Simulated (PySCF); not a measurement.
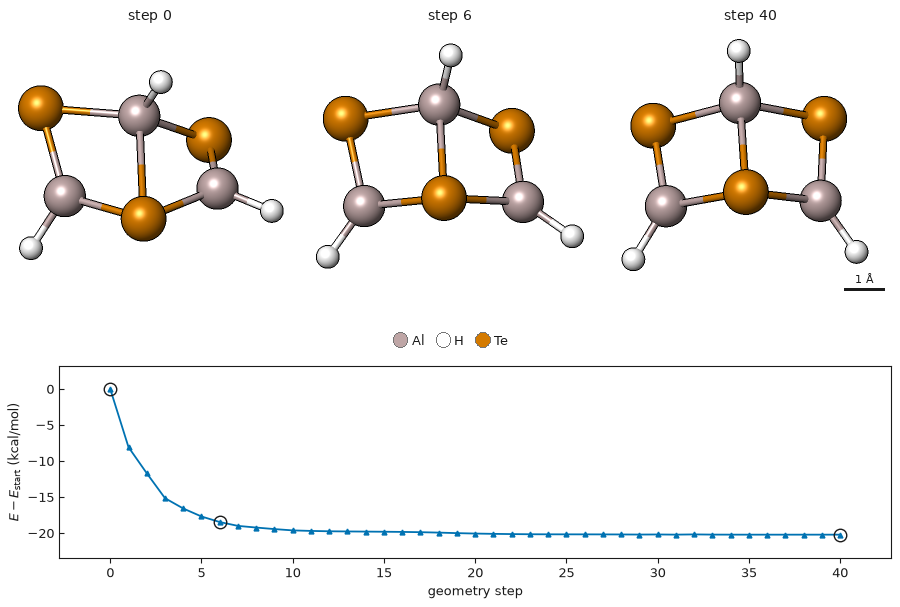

Frames of a relaxation of Al$_{3}$H$_{3}$Te$_{3}$, marked on the history of the run. A ball-and-stick model, seen at a tilt.

The start comes from GFN2-xTB. Its atoms were then displaced at random by about 0.03 Å.

Theory: PySCF 2.14.0, density-fitted response routines, PBE0-D3(BJ)/def2-SVP geometry optimisation, gas phase. 

> Describe the path.

The relaxation stopped without meeting its thresholds, so the last structure isn't shown to be converged. The atom that moves furthest after the best rigid fit is an H atom (1.36 Å). By element the largest moves are H 1.36 Å, Te 0.94 Å, Al 0.46 Å. Near-neighbour distances that change, for instance: Al–Te 3.150 → 2.788 Å, Al–Te 2.432 → 2.621 Å, Al–Te 2.505 → 2.620 Å, Al–Te 2.574 → 2.463 Å. Among the angles between lasting bonds that change: Te–Al–H 90.5° → 110.2°, Te–Al–Te 126.9° → 109.2°, Te–Al–Te 125.0° → 109.1°. Among other motions, torsion angles change about Al–Te by about 40°, Al–Te by about 35°, Al–Te by about 20°. Over 40 geometry steps the energy falls by 20.2 kcal/mol. Cost: 27 min on 1 thread of AMD EPYC, on a shared host. From step 0 to 6: H atoms move most (0.73 Å), energy −18.5 kcal/mol. From step 6 to 40: an H atom moves most (0.69 Å), energy −1.75 kcal/mol.
